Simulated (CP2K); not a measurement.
# One shape, several levels: CH5O2Si (SMILES C[SiH]([O])O)

Aim: a comparison of 3 runs (PDG, PM3, GFN1-xTB) of CH5O2Si. 

Program for the calculation: CP2K 2026.2.

**1. The structure to begin with**

The species is CH5O2Si (9 atoms), meant as a doublet with charge 0. As SMILES, `C[SiH]([O])O`. The coordinates come from a GFN2-xTB relaxation. This is one conformer, not always the lowest.

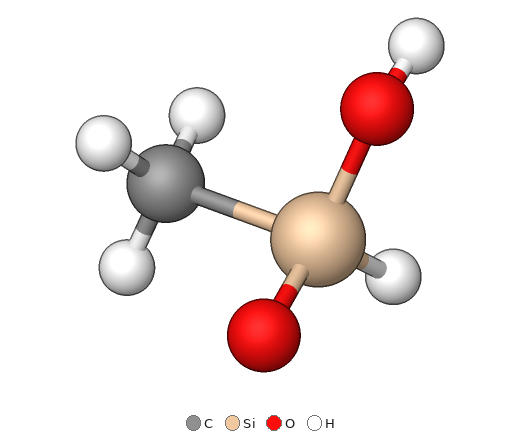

The structure, seen from a chosen angle (carbon grey, silicon light orange, oxygen red, hydrogen white).

**2. A single-point energy at PDG (run 1)**

molecule.inp reads:

```
&GLOBAL
 PROJECT_NAME molecule
 RUN_TYPE ENERGY
 PRINT_LEVEL MEDIUM
&END
&FORCE_EVAL
 METHOD QUICKSTEP
 &DFT
  MULTIPLICITY 2
  LSD T
  &QS
   METHOD PDG
   EPS_DEFAULT 1.0E-10
   &SE
    &COULOMB
     CUTOFF [angstrom] 50
     RC_RANGE [angstrom] 0
    &END
    &EXCHANGE
     CUTOFF [angstrom] 50
     RC_RANGE [angstrom] 0
    &END
   &END
  &END
  &POISSON
   PERIODIC NONE
   POISSON_SOLVER ANALYTIC
  &END
  &SCF
   SCF_GUESS ATOMIC
   EPS_SCF 1.0E-07
   MAX_SCF 30
   &OT
    MINIMIZER DIIS
    PRECONDITIONER FULL_SINGLE_INVERSE
   &END
   &OUTER_SCF
    EPS_SCF 1.0E-07
    MAX_SCF 10
   &END
  &END
  &PRINT
   &MOMENTS
    PERIODIC F
    REFERENCE COM
    MAX_MOMENT 1
   &END
   &MO_CUBES
    NLUMO 3
    NHOMO -1
    WRITE_CUBE F
   &END
   &HIRSHFELD OFF
   &END
  &END
 &END
 &SUBSYS
  &CELL
   ABC 19 19.6 19.4
   PERIODIC NONE
  &END
  &COORD
   C      0.200680     1.163610    -0.118750
   Si    -0.268580    -0.695430     0.534710
   O      0.176820    -0.684550     1.990870
   O      0.487210    -1.690990    -0.505810
   H     -0.324560     1.850940     0.520770
   H     -0.096810     1.238620    -1.152020
   H      1.268120     1.221070     0.013690
   H     -1.685690    -0.615160     0.138250
   H      0.242820    -1.788110    -1.421700
  &END
  &TOPOLOGY
   &CENTER_COORDINATES
   &END
  &END
 &END
&END
```

Command:

```
$ OMP_NUM_THREADS=1 cp2k.psmp molecule.inp > molecule.out
```

Standard output:

```text
CP2K| version string:                                       CP2K version 2026.2
[...]
 GLOBAL| Method name                                                        CP2K
[...]
 GLOBAL| Run type                                                         ENERGY
[...]
                             - Atoms:                                          9
[...]
                             - Spherical basis functions:                     21
[...]
 Number of electrons:                                                         13
[...]
     1 OT DIIS     0.80E-01    0.0     0.18696584       -27.3142340216 -2.73E+01
[...]
    27 OT DIIS     0.80E-01    0.0     0.00000007       -31.7023871689 -1.48E-11
  *** SCF run converged in    27 steps ***
  Core-core repulsion energy [eV]:                           1404.57386417261728
  Core Hamiltonian energy [eV]:                             -1386.98151979849649
  Two-electron integral energy [eV]:                        -1760.51634159436048
  Electronic energy [eV]:                                   -2267.23969059567662
  Total energy [eV]:                                         -862.66582642305946
  Atomic reference energy [eV]:                               858.82055693234065
  Heat of formation [kcal/mol]:                               -88.67402804288990
[...]
 SE_DIPOLE| Moment [Debye]          1.69414452      -0.81593074       2.23683407
 SE_DIPOLE| Derivative [a.u.]       0.00000000       0.00000000       0.00000000
 *** WARNING in qs_scf_post_se.F:140 :: Printing of MO cube files not ***
 *** implemented for Semi-Empirical method.                           ***
 ENERGY| Total FORCE_EVAL ( QS ) energy [hartree]            -31.702387168935154
[...]
```

Run time: 2.2 s. Hardware: 1 thread of Arm Neoverse N1, shared host; peak memory 0.14 GiB.

**3. Energy and forces at PM3 (run 2)**

molecule.inp reads:

```
&GLOBAL
  PROJECT molecule
  RUN_TYPE ENERGY_FORCE
  PRINT_LEVEL HIGH
&END GLOBAL

&FORCE_EVAL
  METHOD Quickstep
  &DFT
    MULTIPLICITY 2
    UKS T
    &QS
      METHOD PM3
      EPS_DEFAULT 1.0E-10
      &SE
        &COULOMB
          CUTOFF [angstrom] 50
          RC_RANGE [angstrom] 0
        &END COULOMB
        &EXCHANGE
          CUTOFF [angstrom] 50
          RC_RANGE [angstrom] 0
        &END EXCHANGE
      &END SE
    &END QS
    &POISSON
      PERIODIC NONE
      POISSON_SOLVER ANALYTIC
    &END POISSON
    &SCF
      SCF_GUESS ATOMIC
      EPS_SCF 1.0E-06
      MAX_SCF 150
      ADDED_MOS 8
      &DIAGONALIZATION
        ALGORITHM STANDARD
      &END DIAGONALIZATION
      &MIXING
        METHOD DIRECT_P_MIXING
        ALPHA 0.4
      &END MIXING
    &END SCF
    ! extra output
    &PRINT
      &MOMENTS
        PERIODIC F
        REFERENCE COM
        MAX_MOMENT 1
      &END MOMENTS
      &MO ON
        ENERGIES T
        OCCUPATION_NUMBERS T
        NDIGITS 6
        &EACH
          QS_SCF 0
        &END EACH
        ADD_LAST NUMERIC
      &END MO
      &HIRSHFELD OFF
      &END HIRSHFELD
    &END PRINT
  &END DFT
  ! atoms, cell and kinds
  &SUBSYS
    ! vacuum box
    &CELL
      ABC 15 15.6 15.4
      PERIODIC NONE
    &END CELL
    &COORD
      C      0.200680     1.163610    -0.118750
      Si    -0.268580    -0.695430     0.534710
      O      0.176820    -0.684550     1.990870
      O      0.487210    -1.690990    -0.505810
      H     -0.324560     1.850940     0.520770
      H     -0.096810     1.238620    -1.152020
      H      1.268120     1.221070     0.013690
      H     -1.685690    -0.615160     0.138250
      H      0.242820    -1.788110    -1.421700
    &END COORD
    &TOPOLOGY
      &CENTER_COORDINATES
      &END CENTER_COORDINATES
    &END TOPOLOGY
  &END SUBSYS
  &PRINT
    &FORCES ON
    &END FORCES
  &END PRINT
&END FORCE_EVAL
```

Command:

```
$ OMP_NUM_THREADS=1 cp2k.psmp -i molecule.inp -o molecule.out
```

Standard output:

```text
CP2K| version string:                                       CP2K version 2026.2
[...]
 GLOBAL| Method name                                                        CP2K
[...]
 GLOBAL| Run type                                                   ENERGY_FORCE
[...]
                             - Atoms:                                          9
[...]
                             - Spherical basis functions:                     21
[...]
 Number of electrons:                                                         13
[...]
     1 P_Mix/Diag. 0.40E+00    0.0     0.42816035       -25.9838429429 -2.60E+01
[...]
    44 DIIS/Diag.  0.16E-06    0.0     0.00000048       -31.4450191573 -1.71E-13
  *** SCF run converged in    44 steps ***
  Core-core repulsion energy [eV]:                           1405.01146809755733
  Core Hamiltonian energy [eV]:                             -1375.04074260030484
  Two-electron integral energy [eV]:                        -1771.26642432481731
  Electronic energy [eV]:                                   -2260.67395476271349
  Total energy [eV]:                                         -855.66248666515617
  Atomic reference energy [eV]:                               851.64210193234055
  Heat of formation [kcal/mol]:                               -92.71228177930635
[...]
 SE_DIPOLE| Moment [Debye]          1.45645398      -0.81880373       2.02104198
 SE_DIPOLE| Derivative [a.u.]       0.00000000       0.00000000       0.00000000
[...]
 ENERGY| Total FORCE_EVAL ( QS ) energy [hartree]            -31.445019157267552
 FORCES| Atomic forces [hartree/bohr]
 FORCES|   Atom     x               y               z               |f|
 FORCES|      1 -2.93778119E-03 -1.85349971E-02  9.20119058E-03   2.09006838E-02
 FORCES|      2 -3.57780865E-02  4.61058557E-02 -6.13566795E-02   8.46785895E-02
 FORCES|      3  2.13249965E-02 -7.91068036E-03  7.25126967E-02   7.59962204E-02
 FORCES|      4  2.91651075E-02 -3.83044479E-02 -3.24177726E-02   5.80409012E-02
 FORCES|      5 -2.66403946E-03  8.40245831E-03  1.66829526E-03   8.97115494E-03
 FORCES|      6 -5.71750700E-04  2.77571990E-03 -4.97514505E-03   5.72569542E-03
 FORCES|      7  7.53361463E-03  5.91865314E-03 -2.25122165E-03   9.84143300E-03
 FORCES|      8 -1.53128168E-02 -1.63991486E-03  4.90457313E-03   1.61625034E-02
 FORCES|      9 -7.59243927E-04  3.18735322E-03  1.27140632E-02   1.31294735E-02
 FORCES| Sum    -2.77555756E-16  6.93889390E-17  2.70616862E-16
 FORCES| Total atomic force                                       3.93808975E-16
[...]
```

Run time: 0.61 s. Hardware: 1 thread of Arm Neoverse N1, shared host; peak memory 0.14 GiB.

**4. The energy at GFN1-xTB (run 3)**

molecule.inp reads:

```
&GLOBAL
  PROJECT_NAME molecule
  RUN_TYPE ENERGY
  PRINT_LEVEL MEDIUM
&END GLOBAL

&FORCE_EVAL
  METHOD QUICKSTEP
  &DFT
    CHARGE 0
    MULTIPLICITY 2
    SPIN_POLARIZED T
    &QS
      METHOD XTB
      EPS_DEFAULT 1.0E-12
      &XTB
        GFN_TYPE 1
        CHECK_ATOMIC_CHARGES F
      &END XTB
    &END QS
    &POISSON
      PERIODIC NONE
      POISSON_SOLVER ANALYTIC
    &END POISSON
    &SCF
      SCF_GUESS CORE
      EPS_SCF 1.0E-06
      MAX_SCF 68
      &DIAGONALIZATION
        ALGORITHM STANDARD
      &END DIAGONALIZATION
      &MIXING
        METHOD BROYDEN_MIXING
        ALPHA 0.2
        NBUFFER 8
      &END MIXING
    &END SCF
    &PRINT
      &MOMENTS
        PERIODIC F
        REFERENCE COM
        MAX_MOMENT 1
      &END MOMENTS
      &MO ON
        ENERGIES T
        OCCUPATION_NUMBERS T
        NDIGITS 6
        &EACH
          QS_SCF 0
        &END EACH
        ADD_LAST NUMERIC
      &END MO
      &HIRSHFELD OFF
      &END HIRSHFELD
    &END PRINT
  &END DFT
  &SUBSYS
    &CELL
      ABC [angstrom] 11 11.6 11.4
      PERIODIC NONE
    &END CELL
    &COORD
      C      5.909465     6.932195     5.296665
      Si     5.440205     5.073155     5.950125
      O      5.885605     5.084035     7.406285
      O      6.195995     4.077595     4.909605
      H      5.384225     7.619525     5.936185
      H      5.611975     7.007205     4.263395
      H      6.976905     6.989655     5.429105
      H      4.023095     5.153425     5.553665
      H      5.951605     3.980475     3.993715
    &END COORD
  &END SUBSYS
&END FORCE_EVAL
```

Command:

```
$ OMP_NUM_THREADS=1 cp2k.psmp -i molecule.inp -o molecule.out
```

Standard output:

```text
CP2K| version string:                                       CP2K version 2026.2
[...]
 GLOBAL| Method name                                                        CP2K
[...]
 GLOBAL| Run type                                                         ENERGY
[...]
                             - Atoms:                                          9
[...]
                             - Spherical basis functions:                     31
[...]
 Number of electrons:                                                         13
[...]
     1 NoMix/Diag. 0.20E+00    0.0     0.82839218       -15.7895094239 -1.58E+01
[...]
    49 Broy./Diag. 0.20E+00    0.0     0.00000084       -16.1352345108  2.78E-05
  *** SCF run converged in    49 steps ***
[...]
 TB_DIPOLE| Moment [Debye]         -1.47871038       2.10274294      -4.62628822
 TB_DIPOLE| Derivative [a.u.]       0.00000000       0.00000000       0.00000000
[...]
 ENERGY| Total FORCE_EVAL ( QS ) energy [hartree]            -16.135234510807411
[...]
```

Wall time 0.65 s (1 thread of Arm Neoverse N1, shared host); peak memory 0.15 GiB.

**5. All runs side by side**

| run | level | task | SCF convergence threshold | energy (Eh) | dipole moment (D) | heat of formation (kcal/mol) | wall time |
| --- | --- | --- | --- | --- | --- | --- | --- |
| 1 | PDG | energy | 1e-07 | -31.702387 | 2.92 | -88.7 | 2.2 s |
| 2 | PM3 | gradient | 1e-06 | -31.445019 | 2.62 | -92.7 | 0.61 s |
| 3 | GFN1-xTB | energy | 1e-06 | -16.135235 | 5.29 | – | 0.65 s |

**6. Summary of results**

| quantity | value |
| --- | --- |
| run 3: total energy | -16.13523 Eh |
| run 3: dipole moment (from atomic charges alone) | 5.29 D |
| run 3: HOMO energy (highest over α and β) | -11.70 eV |
| run 3: dispersion energy | -6.30 kJ/mol |

What this shows: The dipole moment (its size) runs from 2.62 D (PM3) to 5.29 D (GFN1-xTB). Some of these are taken from atomic charges alone. Force-field and semi-empirical energies have zeros of their own, so their totals don't compare. All runs together took 3.4 s, the longest 2.2 s.
